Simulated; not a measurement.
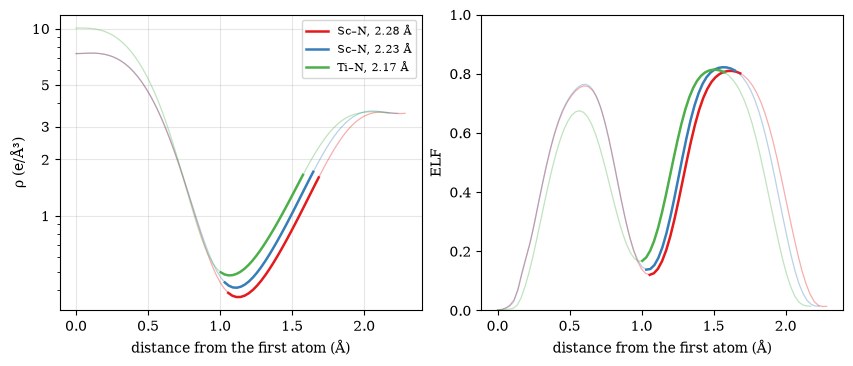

The picture shows: Sc7TiN8. Valence charge density (pseudo) and electron localisation function along straight lines between neighbouring atoms. Thin, pale parts lie inside the atomic spheres.

Space group R3m (the run itself found P1); a generated structure, not necessarily the stable one; computed without spin polarisation.

The calculation used DFT PBE, scalar-relativistic, plane waves, PAW.

The density is the valence pseudo-density of a PAW calculation; it isn't the true density close to the nuclei.

Compare the contacts.

Sc–N (2.28 Å): ρ at the midpoint is about 0.37 e/Å³; the ELF peaks at about 0.80 in the valence shell of N, 0.7 Å from its nucleus, and is about 0.15 at the midpoint; no shared electron pair shows on this line.
Sc–N (2.23 Å): ρ at the midpoint is about 0.41 e/Å³; the ELF peaks at about 0.80 in the valence shell of N, 0.7 Å from its nucleus, and is about 0.20 at the midpoint: no shared electron pair shows on this line.
Ti–N (2.17 Å): ρ is about 0.48 e/Å³ halfway; the ELF peaks at about 0.80 in the valence shell of N, 0.7 Å from its nucleus, and is about 0.25 at the midpoint; no localised pair shows between them.

The PBE single point behind this (16 atoms in its input) took 67 s of wall time on 4 threads of Arm Neoverse V1, with a peak memory of 1.3 GiB. The command was `dft run input.yaml --threads 4 --pin off --max-ram 9216MiB --backend cpu --events-out ev --progress --plain --runs-dir out`. The host was shared, so the time is rough. The program was a development build.
